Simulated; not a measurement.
# CdH₂: infrared lines

CdH₂ in the trigonal space group P3̄m1; a = 3.170 Å and c = 5.156 Å. Zone-centre modes computed with PBE by linear response (a plane-wave cutoff of 420 eV and 9 × 9 × 6 k-points). Each line is drawn with a width of 6 cm⁻¹, chosen for the plot; the lines are those of transverse modes, and the longitudinal ones of polar modes lie higher.

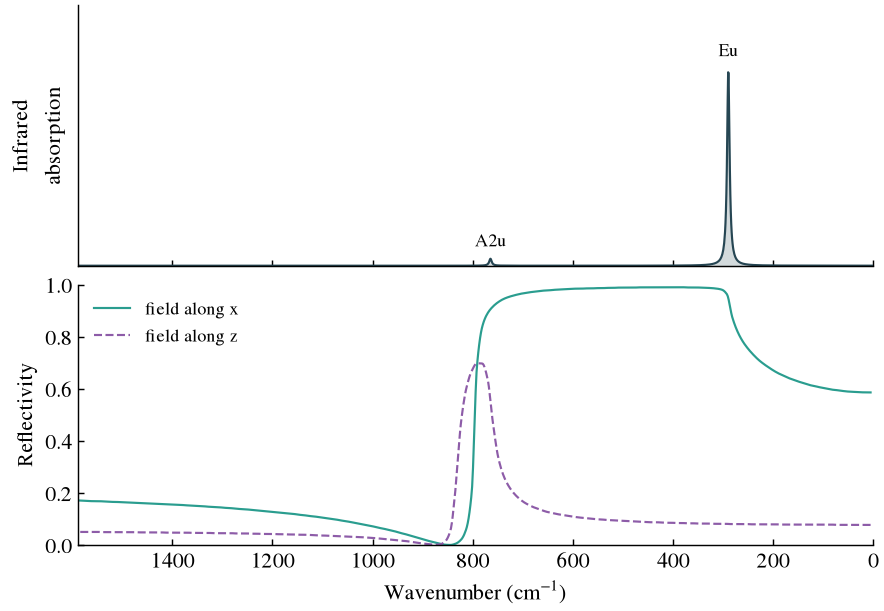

The primitive cell has three atoms, so there are 6 optical modes at the zone centre; they fall on four frequencies. The strongest infrared line is the Eu one at 289.1 cm⁻¹. With the field along x more than 80 % of the light is reflected from about 265 to 785 cm⁻¹: the reststrahlen band. The reflectivity treats each mode as an oscillator whose damping is assumed to be 2 % of its frequency.

```
frequency (cm⁻¹)  modes  symmetry  infrared (strongest = 100)
           289.1      2        Eu                         100
           764.4      1       A2u                         3.6
           820.5      2        Eg                           0
           961.4      1       A1g                           0
```

This is a hypothetical crystal: its structure was drawn up for calculations, not measured. Its layers are held together partly by dispersion forces, which PBE leaves out, so spacings and soft modes between them are uncertain.

Run time: 42 s on 4 threads of Arm Neoverse V1, shared host (DFPT phonons, PBE, CdH2, 3 atoms, k-mesh 9×9×6, cutoff 420 eV).
